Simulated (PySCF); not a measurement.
| atom | x (Å) | y (Å) | z (Å) |
| --- | --- | --- | --- |
| N | -3.2279 | -0.4499 | -0.1929 |
| Si | -2.3808 | 0.8697 | 0.5014 |
| O | -0.8925 | 1.2633 | -0.1855 |
| C | 0.2641 | 0.5638 | -0.1508 |
| C | 0.2973 | -0.8313 | -0.2667 |
| C | 1.5180 | -1.5034 | -0.2357 |
| C | 2.7123 | -0.7995 | -0.0961 |
| C | 2.6761 | 0.5917 | 0.0105 |
| C | 1.4631 | 1.2726 | -0.0150 |
| H | -3.6021 | -0.4336 | -1.1338 |
| H | -3.1357 | -1.3918 | 0.1666 |
| H | -2.1512 | 0.5148 | 1.9299 |
| H | -3.1498 | 2.1215 | 0.2975 |
| H | -0.6383 | -1.3773 | -0.4015 |
| H | 1.5316 | -2.5924 | -0.3282 |
| H | 3.6664 | -1.3302 | -0.0746 |
| H | 3.6060 | 1.1559 | 0.1177 |
| H | 1.4164 | 2.3599 | 0.0700 |

Geometry: PBE0-D3(BJ)/def2-SVP.

Method: PySCF, PBE0/pcSseg-1, SCF density, gas phase, non-relativistic.

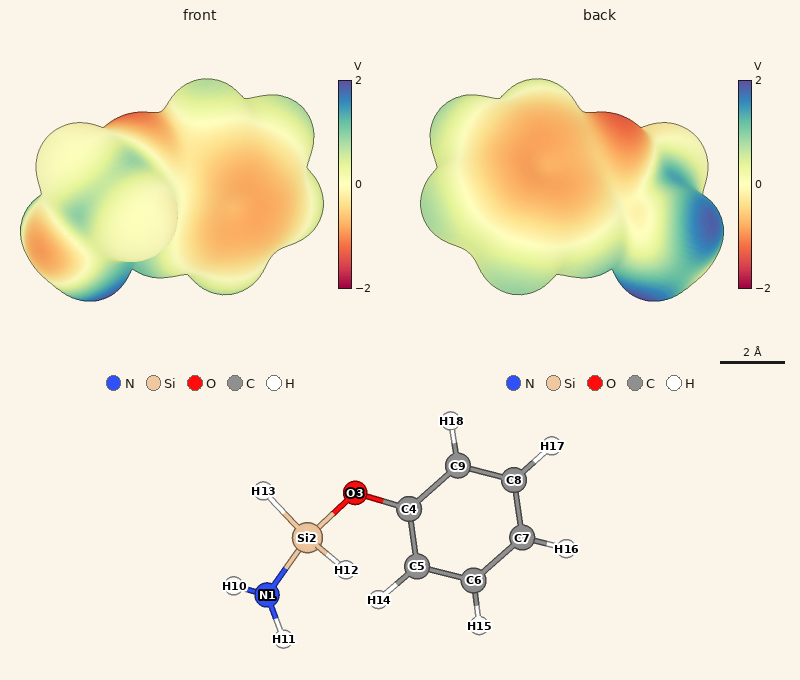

C6H9NOSi (SMILES N[SiH2]Oc1ccccc1). The molecular electrostatic potential painted on the density surface at 0.002 e/bohr³, seen from the front and from behind; the colour scale runs from red (negative) to blue (positive). The bare structure is drawn below in the same view.

Where is the surface potential most negative and most positive?

Answer. The most negative region (about −1.2 V) lies over O3, the most positive (about +1.9 V) over H10 and H11. O3 is a likely acceptor of a hydrogen bond.

Cost: the PBE0/pcSseg-1 NMR shielding run behind this (18 atoms in its input) took 46 s of wall time on one thread of AMD EPYC 7B13, with a peak memory of 0.96 GiB. The host was shared with other jobs.
